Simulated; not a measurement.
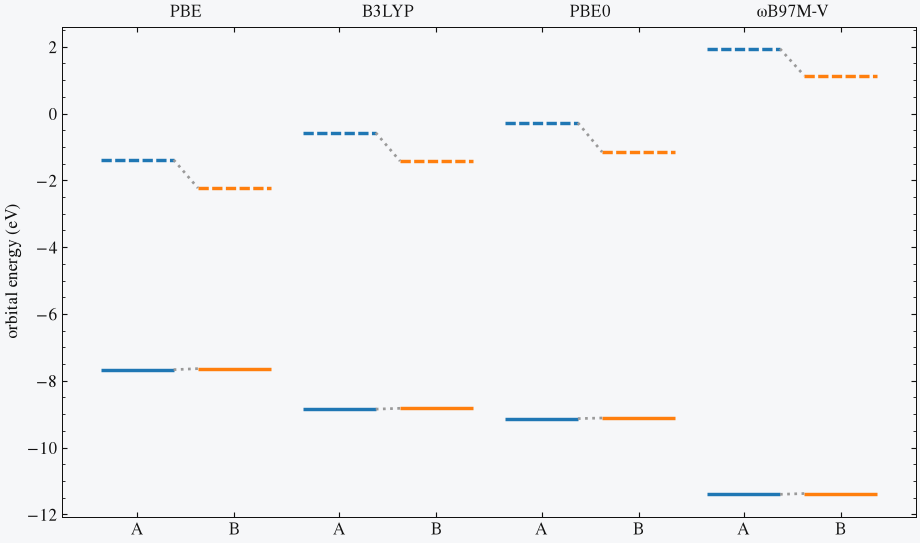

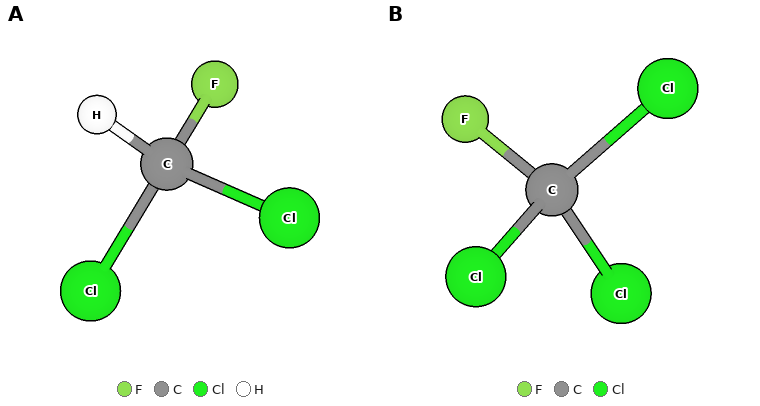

One change: A, CHCl₂F (SMILES FC(Cl)Cl), becomes B, CCl₃F (SMILES FC(Cl)(Cl)Cl). H on C is replaced by Cl. HOMO (solid) and LUMO (dashed) computed in def2-TZVPP at PBE0-D4/def2-TZVP geometries, both minima by their frequencies, gas phase. Empty levels above zero depend strongly on the basis.

Question: What does the change do to HOMO and LUMO?

Answer: PBE: the HOMO rises by 0.03 eV, the LUMO falls by 0.85 eV, and the separation goes from 6.28 to 5.41 eV. B3LYP: the HOMO rises by 0.02 eV, the LUMO falls by 0.85 eV, and the separation goes from 8.28 to 7.40 eV. PBE0: the HOMO rises by 0.02 eV, the LUMO falls by 0.88 eV, and the separation goes from 8.86 to 7.96 eV. ωB97M-V: the HOMO rises by 0.02 eV, the LUMO falls by 0.80 eV, and the separation goes from 13.34 to 12.51 eV.

Question: Do the functionals agree on the effect?

Answer: They agree on the direction for both levels; the HOMO shift lies between 0.02 and 0.03 eV and the LUMO shift between −0.88 and −0.80 eV, while the separations themselves differ by up to 7.1 eV between functionals.
